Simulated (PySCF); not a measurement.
Run report: BH3S, frequency calculation

System: BH3S.
Method: RKS PBE0-D4/def2-TZVP, density fitting (PySCF 2.14.0).

The geometry comes from this level: PBE0-D4/def2-TZVP.

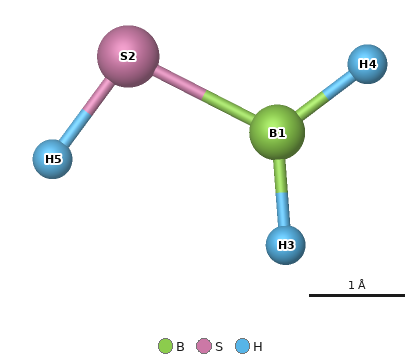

Fig. 1: The structure as given in the input (ball-and-stick view, seen on its broad side; atoms are numbered from 1 in the order of the input). Bond lengths as drawn: B–H 1.19 Å, B–S 1.76 Å and H–S 1.34 Å.

The input:
```python
import json, numpy as np
from pyscf import gto, scf, dft, mp, cc
EV, BOHR = 27.211386245988, 0.529177210903
mol = gto.M(atom="""
B -1.339628 -0.753613 0.026020
S -0.442181 -1.769023 1.156453
H -1.105069 -0.765983 -1.140821
H -2.184900 -0.064572 0.506390
H 0.387027 -2.376160 0.289923
""", basis="def2-tzvp", charge=0, spin=0, max_memory=8670, verbose=0)
def mean_field(mol, dm=None):
    mf = dft.RKS(mol, xc="pbe0").density_fit()
    mf.conv_tol = 1e-9; mf.grids.level = 4
    mf.kernel(dm0=dm)
    if not mf.converged: mf = mf.newton().run(mf.mo_coeff, mf.mo_occ)
    assert mf.converged
    return mf
def d4(mol):
    from pyscf.dispersion.dftd4 import DFTD4Dispersion
    real = gto.M(atom=[(mol.atom_pure_symbol(i), mol.atom_coord(i)) for i in range(5)], unit='B', charge=mol.charge, spin=None, basis='def2-svp', verbose=0)
    r = DFTD4Dispersion(real, xc="pbe0", atm=True).get_dispersion(grad=True); return r["energy"], r["gradient"]
def energy_and_gradient(mol, dm=None):
    mf = mean_field(mol, dm); e, g = d4(mol)
    return mf, (mf.e_tot + e) * EV, (mf.nuc_grad_method().kernel()[:5] + g) * EV / BOHR
out = {}
from pyscf.hessian import thermo
mf = mean_field(mol); n = mol.natm; h = mf.Hessian().kernel(); x0 = mol.atom_coords()
for i in range(n):
    for a in range(3):
        g = []
        for s in (1, -1):
            x = x0.copy(); x[i, a] += s * 0.005; g.append(d4(mol.set_geom_(x, unit='B', inplace=False))[1])
        h[i, :, a, :] += (g[0] - g[1]) / 0.01
for i in range(n): h[i, i] -= h[i].sum(0)  # translational sum rule: the analytic Hessian lacks the grid's response
w = thermo.harmonic_analysis(mol, h, imaginary_freq=False)['freq_wavenumber']; r = w[w > 0] * 1.239842e-4; T = [298.15, 498.15, 698.15, 898.15]
print("Vibrations: " + " ".join(f"{a:.2f}" for a in w) + f" cm⁻¹, zero-point energy {r.sum() / 2:.6f} eV")
A = [r.sum() / 2 + 8.617333e-5 * t * np.log(1 - np.exp(-r / 8.617333e-5 / t)).sum() for t in T]
out.update(energy=(mf.e_tot + d4(mol)[0]) * EV, converged=True, hessian=(h.transpose(0, 2, 1, 3).reshape(3 * n, -1) * EV / BOHR**2).round(5).tolist(), temperatures=T, free_energy=A)
out['s2'] = mf.spin_square()[0]; out['nelec'] = mol.nelec
print(f"Total energy {out['energy']:.6f} eV, <S^2> {out['s2']:.4f}")
json.dump(out, open("out.json", "w"), default=float)
```

Command:
```bash
OMP_NUM_THREADS=4 python run.py
```

What the program printed:
```
Vibrations: 661.03 667.20 830.72 943.43 965.75 1197.05 2611.24 2697.00 2719.49 cm⁻¹, zero-point energy 0.824056 eV
Total energy -11556.552778 eV, <S^2> 0.0000
```

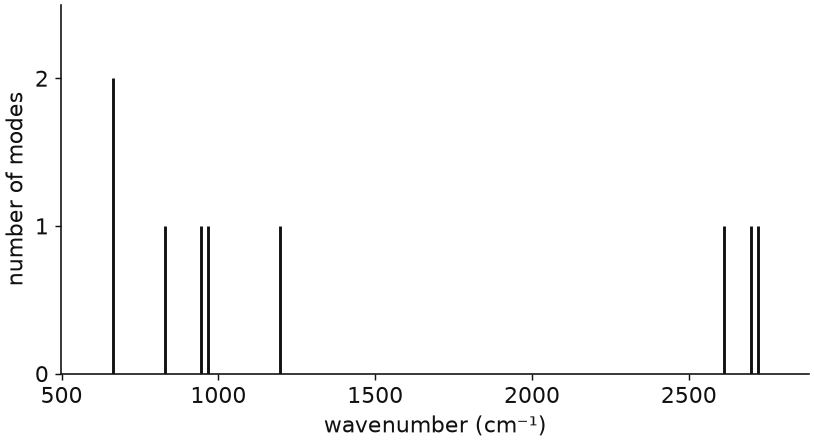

Fig. 2: Harmonic vibrational wavenumbers from the force constants; neighbouring modes closer than 9 cm⁻¹ are counted in one stick. 9 modes from 661 to 2719 cm⁻¹, none imaginary.

Summary:

```tsv
quantity	value
outcome	converged
total energy	−11556.5528 eV
hardware	4 threads of Arm Neoverse V2, 23 GiB of memory available, shared host
wall time	23 s (CPU time 79 s)
peak memory	1.2 GiB
```
